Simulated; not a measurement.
# Hf-Sc stack of (100) layers: lattice stability ahead of a resistivity run

The plan: relax Hf-Sc stack of (100) layers, check its phonons, and, if the lattice is stable, compute its Eliashberg function and ρ(T).

Program: an electronic-structure code. Level of theory: DFT LDA, scalar-relativistic, plane waves, PAW; PAW set soft_1. Results are calculated unless marked as measured.

### Step 1. The structure

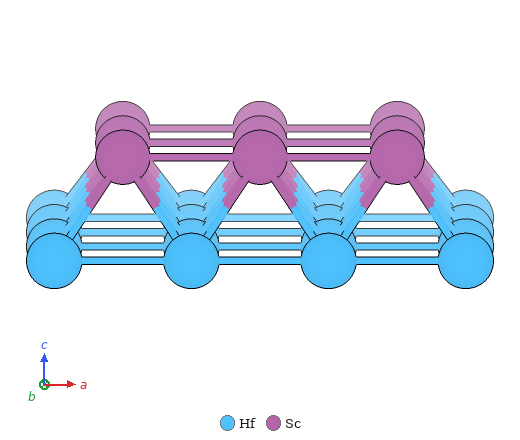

Start, viewed nearly edge on; hafnium blue, scandium purple. 3×3×1 cells are drawn. Some periodic images of atoms are drawn too.

The cell holds 2 atoms: 1 Hf and 1 Sc. Its edges and angles: a = 3.283 Å, b = 3.283 Å, c = 13.322 Å, α = 90.0°, β = 90.0°, γ = 90.0°. Vacuum lies along c.

### Step 2. Rough relaxation

The start is far from rest, so a relaxation with loose thresholds does the first part.

input.yaml reads:

```yaml
crystal:
  lattice:
    - [3.28344, 0.0, 0.0]
    - [0.0, 3.28344, 0.0]
    - [0.0, 0.0, 13.32174]
  atoms:
    - { symbol: Hf, position: [0.0, 0.0, 0.41285886] }
    - { symbol: Sc, position: [0.5, 0.5, 0.58714114] }
  periodic: [true, true, false]
kpoints:
  mp_grid: { grid: [6, 6, 1] }
hamiltonian:
  xc: lda
  pseudopotentials: { kind: paw, paw: { folder: soft_1 }, xc_functional: pbe }
scf:
  occupations: { method: gaussian, width: 0.1 }
output:
  forces: true
  stress: true
  eigenvalues: true
relax:
  adjacent_minimum: "off"
  f_tol: 0.05
  max_steps: 80
  cell: { stress_2d_tol: 0.02 }
```

Command:

```console
$ dft run input.yaml --threads 8 --pin off --max-ram 20480MiB --backend cpu --events-out ev --progress --plain --runs-dir out
```

Numbers of over 12 decimals in the logs are rounded to 6 here.

The log of the run:

```text
Warning: crystal.periodic: the lattice vector that does not repeat stood 0.000° off the slab's normal, 13.322 Å along it as the deck builds it. The run solves the slab on a vector along the normal, 28.443 Å long, with every atom where it was (on the deck's vector they left 11.00 Å outside them, and the widest stretch free of ions among them is 2.32 Å). A fractional position that the run reports is one of the run's ce [...]
The last accepted step is kept in <dir> (removed where the run ends without a failure and the disk answers)
crystal.periodic: the lattice vector that does not repeat stood 0.000° off the slab's normal, 13.322 Å along it as the deck builds it. The run solves the slab on a vector along the normal, 28.443 Å long, with every atom where it was (on the deck's vector they left 11.00 Å outside them, and the widest stretch free of ions among them is 2.32 Å). A fractional position that the run reports is one of the run's cell, which [...]
Engine: dft, aarch64-unknown-linux-gnu
Pseudopotentials: kind: paw
Pseudopotential: Hf, paw, valence charge 26, recommended cutoff 420 eV (normal), soft_1/Hf.paw
Pseudopotential: Sc, paw, valence charge 11, recommended cutoff 420 eV (normal), soft_1/Sc.paw
Functional definition: SPW92
  exchange = slater_x
  correlation = pw_c
Crystal: 2 atoms, lattice volume = 306.649 Å³
Basis set: ecut = 420 eV, 6055 PW (Γ)
Bands: 23, of which v1, the nominal top of the filled ones, is band 19 counted from 1 (18 counted from 0)
Symmetry: 8 space group operations
Space group: P4mm (ITA 99), of the structure as read, at distance tolerance 6.7e-5 Å
k-points: 10 of 36
Non-local potential: Hf, projectors of the file, l = 0: 3, l = 1: 2, l = 2: 2, l = 3: 3
Non-local potential: Sc, projectors of the file, l = 0: 3, l = 1: 2, l = 2: 3, l = 3: 1
PAW form: soft (Blöchl's): semilocal exchange-correlation on the pseudo side does not see the compensation charge
PAW frozen core: Hf, regenerated for the run's functional, and the local potential with it (the file was generated under x = pbe(κ = 0.804, μ = 0.219515), c = pbe(β = 0.066725))
PAW frozen core: Sc, regenerated for the run's functional, and the local potential with it (the file was generated under x = pbe(κ = 0.804, μ = 0.219515), c = pbe(β = 0.066725))
PAW one-centre angular grid: Hf, 590 points (default); XC on 64 Gauss nodes
PAW one-centre angular grid: Sc, 590 points (default); XC on 64 Gauss nodes
Initial density: superposition of atomic densities (neutral atoms: chi_scale 0, normalization atom)
Initial wavefunctions: pseudopotential atomic-orbital guess
Functional: x = slater, c = lda
SCF iter   1: F=—  HF=-17565.657589 eV  |F-HF|=—  |Δ(HF+E_count)|=         —  Δρ=1.98e-2  dr2=8.88e0  ethr=3.10e-3  ⟨swp⟩=9.5  Hψ=1315  notcnv=0
preconditioner: auto → LDOS  [insulator: Δε(μ)=0.275 eV  Ē_g=9.806 eV  σ=0.100 eV  W_gap=0.51  n_scr=20 (ndim 8)  ℏωp=9.7 eV  f_vac=0.740  D(μ)=3.50/eV (n_scr^D=12)  ε∞_Penn≈2.0  β→1.0]
SCF iter   2: F=—  HF=-17563.960402 eV  |F-HF|=—  |Δ(HF+E_count)|=    1.70e0  Δρ=1.31e-2  dr2=1.21e0  ethr=3.10e-3  ⟨swp⟩=4.3  Hψ=627  notcnv=0
SCF iter   3: F=—  HF=-17563.905041 eV  |F-HF|=—  |Δ(HF+E_count)|=   5.54e-2  Δρ=7.21e-3  dr2=8.56e-1  ethr=3.10e-3  ⟨swp⟩=4.7  Hψ=566  notcnv=0  defer=2
SCF iter   4: F=—  HF=-17563.830060 eV  |F-HF|=—  |Δ(HF+E_count)|=   7.50e-2  Δρ=3.06e-3  dr2=2.29e-1  ethr=2.31e-3  ⟨swp⟩=2.1  Hψ=349  notcnv=0
SCF iter   5: F=—  HF=-17563.798454 eV  |F-HF|=—  |Δ(HF+E_count)|=   3.16e-2  Δρ=1.14e-3  dr2=2.60e-2  ethr=6.18e-4  ⟨swp⟩=2.4  Hψ=395  notcnv=0
SCF iter   6: F=—  HF=-17563.799250 eV  |F-HF|=—  |Δ(HF+E_count)|=   7.96e-4  Δρ=4.88e-4  dr2=1.28e-3  ethr=7.04e-5  ⟨swp⟩=2.4  Hψ=398  notcnv=0
SCF iter   7: F=—  HF=-17563.799619 eV  |F-HF|=—  |Δ(HF+E_count)|=   3.69e-4  Δρ=3.94e-4  dr2=1.72e-3  ethr=3.45e-6  ⟨swp⟩=3.1  Hψ=498  notcnv=0
SCF iter   8: F=—  HF=-17563.799489 eV  |F-HF|=—  |Δ(HF+E_count)|=   1.30e-4  Δρ=2.01e-4  dr2=6.47e-4  ethr=3.45e-6  ⟨swp⟩=2.3  Hψ=394  notcnv=0
SCF iter   9: F=—  HF=-17563.799422 eV  |F-HF|=—  |Δ(HF+E_count)|=   6.68e-5  Δρ=5.18e-5  dr2=2.13e-5  ethr=1.75e-6  ⟨swp⟩=2.6  Hψ=395  notcnv=0
SCF iter  10: F=—  HF=-17563.799485 eV  |F-HF|=—  |Δ(HF+E_count)|=   6.27e-5  Δρ=2.92e-5  dr2=9.40e-6  ethr=5.75e-8  ⟨swp⟩=3.3  Hψ=533  notcnv=0
SCF iter  11: F=—  HF=-17563.799485 eV  |F-HF|=—  |Δ(HF+E_count)|=   6.52e-7  Δρ=1.67e-5  dr2=1.58e-6  ethr=2.54e-8  ⟨swp⟩=1.5  Hψ=264  notcnv=0
SCF iter  12: F=—  HF=-17563.799485 eV  |F-HF|=—  |Δ(HF+E_count)|=   6.82e-9  Δρ=4.89e-6  dr2=1.22e-7  ethr=4.28e-9  ⟨swp⟩=2.2  Hψ=401  notcnv=0
SCF iter  13: F=-17563.799485 eV  HF=-17563.799485 eV  |F-HF|=1.27e-9  |Δ(HF+E_count)|=   2.14e-8  Δρ=1.81e-6  dr2=1.32e-8  ethr=2.70e-10  ⟨swp⟩=10.2  Hψ=1398  notcnv=0
SCF 1 converged in 13 iterations: F = -17563.799485 eV  dr2 = 1.32e-8
  greatest PAW one-centre occupation: 0.998 electrons in one spin orbital (limit 2), on the Sc atom at site 1 (counted from 0), in its partial waves of l = 0
relax step   1: F+E_penalty+E_count = -17563.79948522 eV  Δ(F+E_penalty+E_count) = +0.000e0 eV  max|allowed force component| = 1.972e0 eV/Å  Δτ_max = 0.0000 Å  P = -7.669 N/m  Ω = 306.649 Å³  fix = [c, alpha, beta]  reactions: c -0.000 N/m  (13 SCF iters, dr2 threshold 1.00e-7 eV, accepted)
Crystal: 2 atoms, lattice volume = 298.492 Å³
Basis set: ecut = 420 eV, 5879 PW (Γ)
Initial density: handed on by an earlier stage of this run
Initial wavefunctions: those handed on with the density
iter 1 solved again at ethr=2.94e-3 eV; its pass at ethr=3.10e-3 eV (dr2=1.09e0 eV) is discarded
SCF iter   1: F=—  HF=-17564.576888 eV  |F-HF|=—  |Δ(HF+E_count)|=         —  Δρ=9.32e-3  dr2=1.12e0  ethr=2.94e-3  ⟨swp⟩=2.0  Hψ=1625  notcnv=0
preconditioner: auto → LDOS  [metal: Δε(μ)=0.057 eV  Ē_g=10.076 eV  σ=0.100 eV  W_gap=0.30  n_scr=16 (ndim 8)  ℏωp=9.8 eV  f_vac=0.766  D(μ)=3.23/eV (n_scr^D=12)  β→1.0]
SCF iter   2: F=—  HF=-17564.425137 eV  |F-HF|=—  |Δ(HF+E_count)|=   1.52e-1  Δρ=5.59e-3  dr2=3.64e-1  ethr=2.94e-3  ⟨swp⟩=4.0  Hψ=408  notcnv=0
SCF iter   3: F=—  HF=-17564.401122 eV  |F-HF|=—  |Δ(HF+E_count)|=   2.40e-2  Δρ=1.96e-3  dr2=4.98e-2  ethr=9.83e-4  ⟨swp⟩=4.6  Hψ=560  notcnv=0  defer=1
SCF iter   4: F=—  HF=-17564.394921 eV  |F-HF|=—  |Δ(HF+E_count)|=   6.20e-3  Δρ=7.79e-4  dr2=9.26e-3  ethr=1.35e-4  ⟨swp⟩=3.0  Hψ=486  notcnv=0
SCF iter   5: F=—  HF=-17564.394933 eV  |F-HF|=—  |Δ(HF+E_count)|=   1.17e-5  Δρ=3.70e-4  dr2=1.05e-3  ethr=2.50e-5  ⟨swp⟩=2.3  Hψ=352  notcnv=0
[...]
SCF iter   7: F=—  HF=-17564.626689 eV  |F-HF|=—  |Δ(HF+E_count)|=   2.63e-5  Δρ=2.83e-5  dr2=3.65e-6  ethr=9.19e-8  ⟨swp⟩=2.4  Hψ=334  notcnv=0
SCF iter   8: F=—  HF=-17564.626697 eV  |F-HF|=—  |Δ(HF+E_count)|=   8.64e-6  Δρ=1.00e-5  dr2=5.11e-7  ethr=9.87e-9  ⟨swp⟩=3.2  Hψ=477  notcnv=0
SCF iter   9: F=-17564.626699 eV  HF=-17564.626699 eV  |F-HF|=3.93e-8  |Δ(HF+E_count)|=   1.98e-6  Δρ=2.97e-6  dr2=8.81e-8  ethr=5.41e-10  ⟨swp⟩=10.1  Hψ=1337  notcnv=0
SCF 3 converged in 9 iterations: F = -17564.626699 eV  dr2 = 8.81e-8
relax step   3: F+E_penalty+E_count = -17564.62669934 eV  Δ(F+E_penalty+E_count) = -2.316e-1 eV  max|allowed force component| = 3.228e-1 eV/Å  Δτ_max = 0.0058 Å  P = -2.101 N/m  Ω = 269.722 Å³  energy of the carried Pulay correction = +6.233e-4 eV  fix = [c, alpha, beta]  reactions: c -0.000 N/m  (9 SCF iters, dr2 threshold 2.00e-7 eV, accepted)
[...]
relax step   4: F+E_penalty+E_count = -17564.67236527 eV  Δ(F+E_penalty+E_count) = -4.567e-2 eV  max|allowed force component| = 2.898e-1 eV/Å  Δτ_max = 0.0832 Å  P = +1.121 N/m  Ω = 242.326 Å³  energy of the carried Pulay correction = +1.140e-3 eV  fix = [c, alpha, beta]  reactions: c +0.000 N/m  (10 SCF iters, dr2 threshold 2.00e-7 eV, accepted)
[...]
relax step   5: F+E_penalty+E_count = -17564.69120501 eV  Δ(F+E_penalty+E_count) = -1.884e-2 eV  max|allowed force component| = 1.274e-2 eV/Å  Δτ_max = 0.0356 Å  P = -0.204 N/m  Ω = 252.005 Å³  energy of the carried Pulay correction = +9.517e-4 eV  fix = [c, alpha, beta]  reactions: c -0.000 N/m  (9 SCF iters, dr2 threshold 2.00e-7 eV, accepted)
[...]
relax step   6: F+E_penalty+E_count = -17564.69156674 eV  Δ(F+E_penalty+E_count) = -3.617e-4 eV  max|allowed force component| = 7.743e-4 eV/Å  Δτ_max = 0.0027 Å  P = -0.022 N/m  Ω = 250.777 Å³  energy of the carried Pulay correction = +9.752e-4 eV  fix = [c, alpha, beta]  reactions: c -0.000 N/m  (8 SCF iters, dr2 threshold 6.82e-8 eV, accepted)
[...]
relax step   7: F+E_penalty+E_count = -17564.69157238 eV  Δ(F+E_penalty+E_count) = -5.644e-6 eV  max|allowed force component| = 5.200e-4 eV/Å  Δτ_max = 0.0001 Å  P = +0.001 N/m  Ω = 250.644 Å³  energy of the carried Pulay correction = +9.778e-4 eV  fix = [c, alpha, beta]  reactions: c +0.000 N/m  (7 SCF iters, dr2 threshold 8.26e-10 eV, accepted)
Initial wavefunctions: pseudopotential atomic-orbital guess (no wavefunctions were taken with the density)
iter 1 solved again at ethr=3.38e-6 eV; its pass at ethr=3.10e-3 eV (dr2=1.25e-3 eV) is discarded
SCF iter   1: F=—  HF=-17564.690895 eV  |F-HF|=—  |Δ(HF+E_count)|=         —  Δρ=4.54e-5  dr2=6.63e-7  ethr=3.38e-6  ⟨swp⟩=4.1  Hψ=2116  notcnv=0
eigensolver tolerance schedule: the retry pair's looser diagonalisation over-reported the residual by 1885.58 of it (diagonalisation noise at an unbounded share of the residual, at the tolerance the schedule requests for it); recorded, not acted on — ethr = c·dr2/N_el stays at c = 1.0e-1
SCF iter   2: F=—  HF=-17564.690899 eV  |F-HF|=—  |Δ(HF+E_count)|=   3.91e-6  Δρ=5.36e-5  dr2=1.55e-5  ethr=1.79e-9  ⟨swp⟩=5.6  Hψ=927  notcnv=0
SCF iter   3: F=—  HF=-17564.690892 eV  |F-HF|=—  |Δ(HF+E_count)|=   7.75e-6  Δρ=1.04e-5  dr2=2.88e-7  ethr=1.79e-9  ⟨swp⟩=4.1  Hψ=628  notcnv=0
SCF iter   4: F=—  HF=-17564.690892 eV  |F-HF|=—  |Δ(HF+E_count)|=   1.16e-7  Δρ=4.42e-6  dr2=1.26e-7  ethr=7.79e-10  ⟨swp⟩=3.2  Hψ=527  notcnv=0
SCF iter   5: F=—  HF=-17564.690892 eV  |F-HF|=—  |Δ(HF+E_count)|=   1.30e-8  Δρ=2.47e-6  dr2=6.25e-8  ethr=3.41e-10  ⟨swp⟩=3.0  Hψ=462  notcnv=0
SCF iter   6: F=—  HF=-17564.690892 eV  |F-HF|=—  |Δ(HF+E_count)|=   7.02e-9  Δρ=7.48e-7  dr2=4.64e-9  ethr=1.69e-10  ⟨swp⟩=2.4  Hψ=406  notcnv=0
SCF iter   7: F=—  HF=-17564.690892 eV  |F-HF|=—  |Δ(HF+E_count)|=  1.35e-10  Δρ=2.03e-7  dr2=1.43e-10  ethr=1.26e-11  ⟨swp⟩=3.4  Hψ=503  notcnv=0
SCF iter   8: F=—  HF=-17564.690892 eV  |F-HF|=—  |Δ(HF+E_count)|=  9.82e-11  Δρ=8.16e-8  dr2=2.54e-11  ethr=1.00e-12  ⟨swp⟩=2.3  Hψ=343  notcnv=0
SCF iter   9: F=—  HF=-17564.690892 eV  |F-HF|=—  |Δ(HF+E_count)|=  7.28e-12  Δρ=2.65e-8  dr2=4.65e-12  ethr=1.00e-12  ⟨swp⟩=1.2  Hψ=235  notcnv=0
SCF iter  10: F=—  HF=-17564.690892 eV  |F-HF|=—  |Δ(HF+E_count)|=  4.73e-11  Δρ=2.44e-8  dr2=2.66e-12  ethr=1.00e-12  ⟨swp⟩=11.8  Hψ=1639  notcnv=0
SCF iter  11: F=-17564.690892 eV  HF=-17564.690892 eV  |F-HF|=5.09e-11  |Δ(HF+E_count)|=  1.46e-11  Δρ=7.07e-9  dr2=1.68e-13  ethr=1.00e-12  ⟨swp⟩=7.0  Hψ=1105  notcnv=0
SCF 8 converged in 11 iterations: F = -17564.690892 eV  dr2 = 1.68e-13
relax step   8: F+E_penalty+E_count = -17564.69089167 eV  Δ(F+E_penalty+E_count) = +6.807e-4 eV  max|allowed force component| = 8.536e-4 eV/Å  Δτ_max = 0.0000 Å  P = -0.003 N/m  Ω = 250.644 Å³  fix = [c, alpha, beta]  reactions: c -0.000 N/m  stress off target by 3.26e-3 N/m on what of the cell is left free  SCF on the basis re-selected at this cell (its energy is not comparable with the rows above)  (11 SCF iters)
basis re-selected at this cell: Δ(F+E_penalty+E_count) = +6.807e-4 eV, ΔP = -0.004 N/m vs the last step (what re-selecting the basis moved, of the pressure what is left beyond the Pulay correction that the steps carried, after the strain that the cell walked since its last selection, with what the two solves' SCF thresholds leave and, on support functions, any second-order correction that the steps lacked; it is no measure of the basis error at this ecutwfc). The dense FFT grid was sized anew with the basis: this SCF ran on 20×20×192 points, the steps before it on 24×24×192, so part of this shift can come from that change (see relax.cell in the input reference). [rest of the remark cut]
SCF converged after 11 iterations
Free energy (F): -17564.690892 eV
Harris-Foulkes:  -17564.690892 eV  (|F-HF|=5.09e-11)
Internal energy: -17564.664510 eV  (E = F + TS)
E sigma→0 (E₀):  -17564.677701 eV
Entropy (-TS):   -0.026382 eV (-13.191 meV/atom)
Fermi energy:    -3.891440 eV
--- Per-component energies (eV) ---
  E_band       = -877.752075
  E_kinetic    = 623.493298
  E_local      = -90938.654105  (includes V_loc(G=0)·N_el)
  E_nonlocal   = 216.961914
  E_hartree    = 44909.648172
  E_xc         = -349.761422
  E_vxc        = -360.538620  (∫ρ·V_xc dr)
  E_paw        = -8397.790027  (= ΣΔE_a)
  E_vpaw       = -238.311049  (= ΣTr[D̂ρ^β])
  E_aug_tail   = 0.000134  (compensation charges beyond the density's cutoff)
  E_ewald      = 36368.675514
  E_core_change = 2.762011  (= ΣΔE_core)
  E_smearing   = -0.026382  (= −TS)
  E_closure    = 0.000000  (closes the sum)
  Σ components = -17564.690892   (vs F -17564.690892, Δ=0.00e0)
--- Forces (eV/Å), atoms counted from 1 ---
  atom   1  Hf     0.00000000     0.00000000    -0.00081749
  atom   2  Sc     0.00000000     0.00000000     0.00088966
  max |Σ_I F_I| component: 7.22e-5 eV/Å
--- 2D stress c σ (N/m, compression-positive) ---
       -0.003264      -0.000000      -0.000000
       -0.000000      -0.003264       0.000000
       -0.000000       0.000000      -0.000000
  P = ½ c Tr σ = -0.0033 N/m
--- Band table (eV; the first three rows and the last of 10) ---
  k-point 0: bands = [... 15 lower, -9.1904, -6.7539, -5.2565, -4.1982, -3.3804, -3.0760, -1.2827, -1.2827]
  k-point 1: bands = [... 15 lower, -8.5124, -6.2653, -4.7758, -4.0279, -3.3847, -2.6595, -1.5300, -1.2386]
  k-point 2: bands = [... 15 lower, -7.0537, -5.5944, -3.9564, -3.6352, -3.3237, -2.1566, -1.4205, -1.3741]
  k-point 9: bands = [... 15 lower, -6.2417, -5.3637, -4.5890, -4.5890, -1.3797, -1.3797, -0.3299, 0.1020]
--- Relaxed structure (7 steps of the walk, 7 accepted, 1 SCFs on fresh bases) ---
  F+E_penalty+E_count = -17564.69089167 eV   max|allowed force component| = 8.536e-4 eV/Å   (the final SCF, on the basis selected at the relaxed cell)
  cell:  # Å, volume = 250.6438 Å³
    - [2.968500, 0, 0]
    - [0, 2.968500, 0]
    - [0, 0, 28.443486]
  atoms:
    - { symbol: Hf, position: [8.213048252865538e-18, 0, 0.198246] }
    - { symbol: Sc, position: [0.500000, 0.500000, 0.270113] }
```

The job ended after 9.6 s (8 threads of Arm Neoverse V2, shared host; peak memory 0.72 GiB; 61 s of CPU time).

The steps of the relaxation:

```
step  energy less that of the first step (eV)  largest force component (eV/Å)  volume (Å³)
   1                                   0.0000                          1.9723       306.65
   2                                  -0.5956                          0.2007       298.49
   3                                  -0.8272                          0.3228       269.72
   4                                  -0.8729                          0.2898       242.33
   5                                  -0.8917                          0.0127       252.00
   6                                  -0.8921                          0.0008       250.78
   7                                  -0.8921                          0.0005       250.64
  8*                                  -0.8914                          0.0009       250.64
```

Relaxation steps marked * repeat the geometry before them on a plane-wave basis chosen anew for their cell, so energy and pressure can jump there.

The run keeps the 8 symmetry operations that it works with, so distortions that break them were not tested.

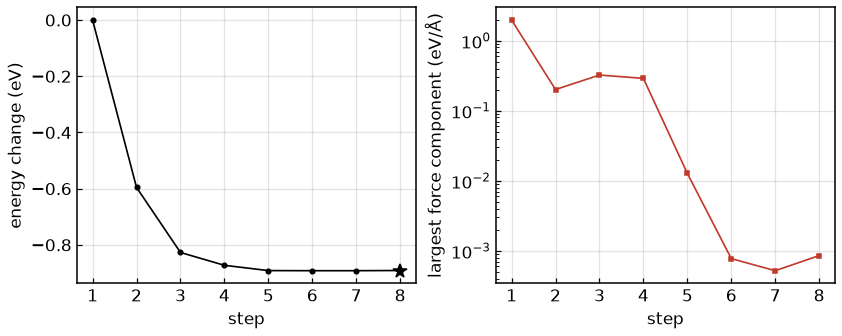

Energy and largest force along the relaxation. Stars mark steps on a basis chosen anew.

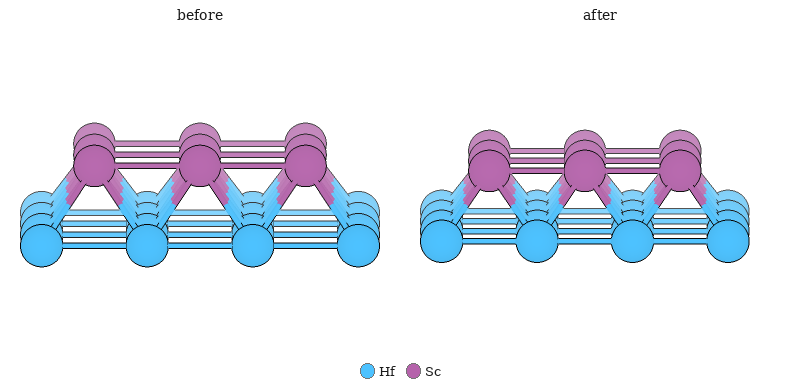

Before and after, at one scale.

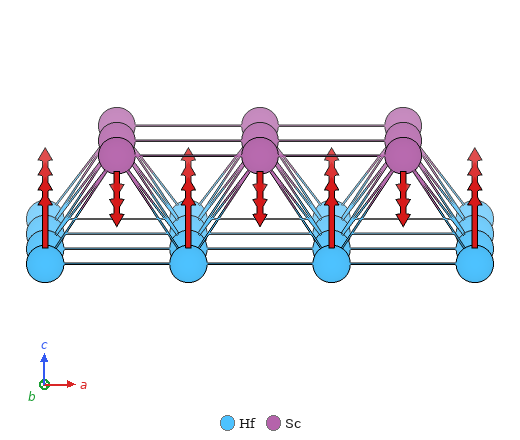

Displacements in the relaxation, exaggerated, measured against the changing cell; the longest in the cell stands for 0.14 Å. 3×3×1 cells are drawn. Some periodic images of atoms are drawn too.

```
cell as run  before  after  change
      a (Å)   3.283  2.968  -9.6 %
      b (Å)   3.283  2.968  -9.6 %
```

The atoms that moved most (Å, along periodic axes as changes of fractional coordinates times the final cell, across vacuum about the mean position):

```
atom     dx     dy      dz  length
 Hf1  0.000  0.000   0.139   0.139
 Sc2  0.000  0.000  -0.139   0.139
```

Final coordinates:

```
Hf Sc
1.0
     2.96850    0.00000    0.00000
     0.00000    2.96850    0.00000
     0.00000    0.00000   28.44349
Hf Sc
1 1
Direct
  0.00000 0.00000 0.19825
  0.50000 0.50000 0.27011
```

Numbers from this step:

* metallic on mesh: yes
* gap on the k-mesh: 0 eV

The relaxation ends with a largest force component of 8.5e-4 eV/Å.

(Continued in part 2 of 3.)

[Logs are printed without paths, hosts, clocks, repeated set-up lines and the standing remarks that a program may print on its own settings, such as how far it seeks lower states.]

[Hosts, paths, dates, database ids (printed as entryN), source tags and the programs' standing remarks are cut or masked in the printed files.]
